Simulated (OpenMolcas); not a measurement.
# Run report: BClF, single-point calculation

System: BClF, multiplicity 2, SMILES F[B]Cl.
Method: HF/STO-3G, UHF (OpenMolcas 26.06).

The geometry comes from this level: GFN2-xTB.

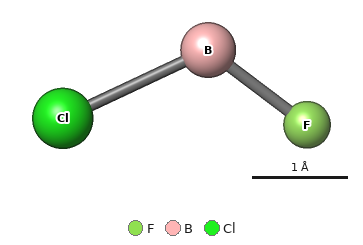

The structure as given in the input (ball-and-stick view, seen on its broad side).

## Input file
```
&GATEWAY
 BasLib = $CurrDir
 Coord = coord.xyz
 Basis = STO-3G
 Group = NoSym

&SEWARD

&SCF
 UHF
 Spin = 2
 Scramble = 0.25
 PrOrbitals = 1 1
```

## File coord.xyz
```
3

F      0.525930     1.064250     0.395700
B     -0.391190     0.306940    -0.178100
Cl    -0.134740    -1.371190    -0.217610
```

Launch command:
```bash
export MOLCAS_MEM=1860
pymolcas step1.input > step1.log
```

## Log
```
--- Start Module: gateway ---

                                              &GATEWAY

                       available to each process: 1.9 GB of memory, 1 thread

 Basis Set     1 Label: F.STO-3G
 Basis set is read from library:.
 basistype.tbl is not found

 Basis Set     2 Label: B.STO-3G
 Basis set is read from library:.
 basistype.tbl is not found

 Basis Set     3 Label: CL.STO-3G
 Basis set is read from library:.
 basistype.tbl is not found

++    Symmetry information:
      ---------------------

                    Character Table for C1

                             E
                    a        1  x, y, xy, Rz, z, xz, Ry, yz, Rx, I
--

++    Basis set information:
      ----------------------

      Basis set label: F.STO-3G.........

      Electronic valence basis set:
      ------------------
      Associated Effective Charge   9.000000 au
      Associated Actual Charge      9.000000 au
      Nuclear Model: Point charge

      Shell  nPrim  nBasis  Cartesian Spherical Contaminant
         s       6       2        X
         p       3       1        X

      Basis set label: B.STO-3G.........

      Electronic valence basis set:
      ------------------
      Associated Effective Charge   5.000000 au
      Associated Actual Charge      5.000000 au
      Nuclear Model: Point charge

      Shell  nPrim  nBasis  Cartesian Spherical Contaminant
         s       6       2        X
         p       3       1        X

      Basis set label: CL.STO-3G.........

      Electronic valence basis set:
      ------------------
      Associated Effective Charge  17.000000 au
      Associated Actual Charge     17.000000 au
      Nuclear Model: Point charge

      Shell  nPrim  nBasis  Cartesian Spherical Contaminant
         s       9       3        X
         p       6       2        X
--

++    Molecular structure info:
      -------------------------

                    ************************************************
                    **** Cartesian Coordinates / bohr, angstrom ****
                    ************************************************

     Center  Label                x              y              z                     x              y              z
        1      F1               0.993864       2.011141       0.747765              0.525930       1.064250       0.395700
        2      B2              -0.739242       0.580033      -0.336560             -0.391190       0.306940      -0.178100
        3      CL3             -0.254622      -2.591174      -0.411223             -0.134740      -1.371190      -0.217610

                    ***************************************
                    *    InterNuclear Distances / bohr    *
                    ***************************************

               1 F1            2 B2            3 CL3
    1 F1       0.000000
    2 B2       2.495493        0.000000
    3 CL3      4.907471        3.208891        0.000000

                    *******************************************
                    *    InterNuclear Distances / angstrom    *
                    *******************************************

               1 F1            2 B2            3 CL3
    1 F1       0.000000
    2 B2       1.320558        0.000000
    3 CL3      2.596922        1.698072        0.000000
--

            Nuclear Potential Energy             75.69836786 au

--- Stop Module: gateway /rc=_RC_ALL_IS_WELL_ ---

--- Start Module: seward ---

                                              &SEWARD

                       available to each process: 1.9 GB of memory, 1 thread

               SEWARD will generate:
                  Multipole Moment integrals up to order  2
                  Kinetic Energy integrals
                  Nuclear Attraction integrals (point charge)
                  One-Electron Hamiltonian integrals
                  Velocity integrals
                  Orbital angular momentum around (  0.0283  -0.7082  -0.0597 )
                  Velocity quadrupole around (  0.0283  -0.7082  -0.0597 )
                  Two-Electron Repulsion integrals

                   Integrals are discarded if absolute value <: 1.00E-14
                   Integral cutoff threshold is set to       <: 1.00E-16

            Nuclear Potential Energy             75.69836786 au

      Basis set specifications :
      Symmetry species         a
      Basis functions           19

--- Stop Module: seward /rc=_RC_ALL_IS_WELL_ ---

--- Start Module: scf ---

                                                &SCF

                       available to each process: 1.9 GB of memory, 1 thread

++    Input section:
      --------------

      Header of the integral files:

      Cartesian coordinates in angstrom:
      -----------------------------------------------------
      No.  Label        X            Y            Z
      -----------------------------------------------------
       1   F1         0.52593000   1.06425000   0.39570000
       2   B2        -0.39119000   0.30694000  -0.17810000
       3   CL3       -0.13474000  -1.37119000  -0.21761000
      -----------------------------------------------------
      Nuclear repulsion energy =   75.69836786
--

++    Orbital specifications:
      -----------------------

      Symmetry species               1
                                     a
      Frozen orbitals                0
      Occupied orbitals alpha       16
      Occupied orbitals beta        15
      Secondary orbitals alpha       3
      Secondary orbitals beta        4
      Deleted orbitals               0
      Total number of orbitals      19
      Number of basis functions     19
--

      Molecular charge                           0.000

++    Optimization specifications:
      ----------------------------

      SCF Algorithm: Conventional USCF
      D(i)-D(i-1) density differences are used
      Number of density matrices in core                 5
      Maximum number of NDDO SCF iterations            400
      Maximum number of HF SCF iterations              400
      Threshold for SCF energy change             1.00E-09
      Threshold for density matrix                1.00E-04
      Threshold for Fock matrix                   1.50E-04
      Threshold for linear dependence             1.00E-09
      Threshold at which DIIS is turned on        1.50E-01
      Maximum depth in the DIIS procedure                5
      Maximum depth in the BFGS Hessian update          30
      Threshold at which QNR/C2DIIS is turned on  7.50E-02
      Threshold for Norm(delta) (QNR/C2DIIS)      1.00E-03
      All orbitals punched on: UHFORB
--

      Input vectors read from INPORB
      Orbital file label: *Guess orbitals
      Start orbitals are scrambled in order to introduce symmetry breaking

++ Convergence information
                               UHF SCF        iterations: Energy and convergence statistics

Iter     Tot. SCF        One-elec.       Two-elec.     Energy      Max Dij or  Max Fij      DNorm      TNorm      AccCon     Time
         Energy          Energy          Energy        Change      Delta Norm                                                in Sec.
   1  -576.812383022  -952.096752128   299.586001243   0.00E+00    6.39E-01*   1.78E-01*    8.79E+00   8.97E+01   None         0.
   2  -575.905956145  -947.650483387   296.046159379   9.06E-01*   4.32E-01*   3.18E-01*    4.71E+00   8.95E+01   EDIIS        0.
   3  -576.991384814  -950.834376382   298.144623706  -1.09E+00*   1.18E-01*   5.20E-02*    1.76E+00   8.97E+01   EDIIS        0.
   4  -577.004623024  -951.445437959   298.742447073  -1.32E-02*   2.62E-02*   1.52E-02*    4.10E-01   8.97E+01   c2DIIS       0.
   5  -577.006345926  -951.330565227   298.625851439  -1.72E-03*   3.08E-02*   6.40E-03*    1.22E-01   8.97E+01   QNRc2DIIS    0.
   6  -577.006639959  -951.356097511   298.651089689  -2.94E-04*   3.83E-02*   3.01E-03*    5.58E-02   8.97E+01   QNRc2DIIS    0.
   7  -577.006774049  -951.363043382   298.657901471  -1.34E-04*   5.34E-03*   1.20E-03*    7.03E-02   8.97E+01   QNRc2DIIS    0.
   8  -577.006782272  -951.365358656   298.660208522  -8.22E-06*   1.36E-02*   9.36E-04*    9.43E-03   8.97E+01   QNRc2DIIS    0.
   9  -577.006792705  -951.364120542   298.658959975  -1.04E-05*   3.97E-03*   2.25E-04*    2.40E-02   8.97E+01   QNRc2DIIS    0.
  10  -577.006793642  -951.363895401   298.658733897  -9.37E-07*   4.28E-04    7.32E-05     7.15E-03   8.97E+01   QNRc2DIIS    0.
  11  -577.006793683  -951.363816619   298.658655074  -4.15E-08*   3.47E-04    4.06E-05     7.60E-04   8.97E+01   QNRc2DIIS    0.
  12  -577.006793696  -951.363736679   298.658575120  -1.33E-08*   8.57E-05    9.91E-06     5.94E-04   8.97E+01   QNRc2DIIS    0.
  13  -577.006793698  -951.363759119   298.658597560  -1.09E-09*   4.75E-05    2.87E-06     1.44E-04   8.97E+01   QNRc2DIIS    0.
  14  -577.006793698  -951.363767057   298.658605497  -1.31E-10    1.29E-05    1.67E-06     7.88E-05   8.97E+01   QNRc2DIIS    0.

       Convergence after  14 Iterations
--

 *****************************************************************************************************************************
 *                                             SCF/KS-DFT Program, Final results                                             *
 *                                                       Final Results                                                       *
 *****************************************************************************************************************************

::    Total SCF energy                               -577.0067936977
      One-electron energy                            -951.3637670572
      Two-electron energy                             298.6586054972
      Nuclear repulsion energy                         75.6983678623
      Kinetic energy (interpolated)                   567.9708263088
      Virial theorem                                    1.0159092104
      Total spin, S(S+1)                                0.7538753823
      Total spin, S                                     0.5019358174
      Max non-diagonal density matrix element           0.0000059720
      Max non-diagonal Fock matrix element              0.0000015450

      All orbitals with orbital energies smaller than  E(LUMO)+0.5 are printed

++    Molecular orbitals:
      -------------------

      Title: UHF orbitals (alpha)

      Molecular orbitals for symmetry species 1: a

          Orbital            1         2         3         4         5         6         7         8         9        10
          Energy         -103.7075  -26.0124  -10.3914   -7.8362   -7.8299   -7.8298   -7.5120   -1.5532   -1.0549   -0.6742
          Occ. No.          1.0000    1.0000    1.0000    1.0000    1.0000    1.0000    1.0000    1.0000    1.0000    1.0000

          Orbital           11        12        13        14        15        16        17        18        19
          Energy           -0.6036   -0.5553   -0.5482   -0.4278   -0.4235   -0.3101    0.2358    0.5379    0.6801
          Occ. No.          1.0000    1.0000    1.0000    1.0000    1.0000    1.0000    0.0000    0.0000    0.0000

--

      All orbitals with orbital energies smaller than  E(LUMO)+0.5 are printed

++    Molecular orbitals:
      -------------------

      Title: UHF orbitals (beta)

      Molecular orbitals for symmetry species 1: a

          Orbital            1         2         3         4         5         6         7         8         9        10
          Energy         -103.7068  -26.0110  -10.3904   -7.8336   -7.8299   -7.8281   -7.4780   -1.5455   -1.0434   -0.6519
          Occ. No.          1.0000    1.0000    1.0000    1.0000    1.0000    1.0000    1.0000    1.0000    1.0000    1.0000

          Orbital           11        12        13        14        15        16        17        18        19
          Energy           -0.5627   -0.5593   -0.4944   -0.4257   -0.4162    0.2432    0.2978    0.5778    0.7333
          Occ. No.          1.0000    1.0000    1.0000    1.0000    1.0000    0.0000    0.0000    0.0000    0.0000

--

++    Molecular charges:
      ------------------

      Mulliken charges per centre and basis function type
      ---------------------------------------------------

                            F1                      B2                      CL3
                     alpha        beta       alpha        beta       alpha        beta
      1s           1.9661      1.9654      1.6879      1.3070      2.9798      2.9799
      2px          0.8650      0.8269      0.4938      0.1348      1.9730      1.9484
      2pz          0.8668      0.8786      0.2597      0.1441      1.9483      1.9534
      2py          0.8942      0.8997      0.3258      0.2449      1.7395      1.7168
      Total        4.5922      4.5707      2.7672      1.8308      8.6407      8.5984
      Total              9.1629                  4.5980                 17.2391

      Charge           -0.1629                  0.4020                 -0.2391

      Total electronic charge=   31.000000

      Total            charge=   -0.000000
--

++    Molecular orbitals:
      -------------------

      Title: Natural orbitals

      Molecular orbitals for symmetry species 1: a

          Orbital            1         2         3         4         5         6         7         8         9        10
          Energy         -103.7071  -26.0104  -10.3909   -7.8345   -7.8293   -7.8298   -7.4949   -1.5483   -1.0452   -0.5918
          Occ. No.          2.0000    2.0000    2.0000    2.0000    2.0000    2.0000    2.0000    2.0000    2.0000    2.0000

          Orbital           11        12        13        14        15        16        17        18        19
          Energy           -0.5680   -0.4746   -0.4381   -0.5370   -0.5501   -0.0491    0.2662    0.6987    0.5638
          Occ. No.          2.0000    2.0000    1.9998    1.9997    1.9985    1.0000    0.0015    0.0003    0.0002

--

++    Molecular properties:
      ---------------------

      Charge (e):
                      =   -0.0000
      Dipole Moment (debye):
      Origin of the operator (angstrom)=    0.0150   -0.3748   -0.0316
                   X= -5.0066E-01               Y=  1.4884E+00               Z= -1.1202E-01           Total=  1.5743E+00
      Quadrupole Moment (debye*angstrom):
      Origin of the operator (angstrom)=    0.0150   -0.3748   -0.0316
                  XX= -2.0578E+01              XY= -9.0820E-01              XZ= -7.8428E-01              YY= -2.2642E+01
                  YZ= -8.4259E-01              ZZ= -1.9811E+01
      In traceless form (debye*angstrom)
                  XX=  6.4875E-01              XY= -1.3623E+00              XZ= -1.1764E+00              YY= -2.4482E+00
                  YZ= -1.2639E+00              ZZ=  1.7995E+00
--

--- Stop Module: scf /rc=_RC_ALL_IS_WELL_ ---

.##################.
.# Happy landing! #.
.##################.

    Timing: Wall=1.57 User=1.16 System=0.41
```

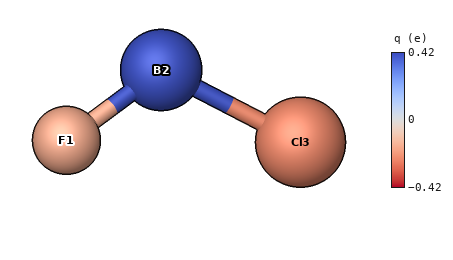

Mulliken charges, as the colour of each atom (ball-and-stick view, seen at an oblique angle; atoms are numbered from 1 in the order of the input). By element: F −0.16, B +0.40 and Cl −0.24 e.

## Key numbers

- outcome: converged
- total energy: −577.006794 hartree
- basis functions: 19
- ⟨S²⟩: 0.754
- dipole moment: 1.57 debye
- hardware: 1 thread of Arm Neoverse V1, 24 GiB of memory available, shared host
- wall time: 1.8 s
- peak memory: 0.37 GiB
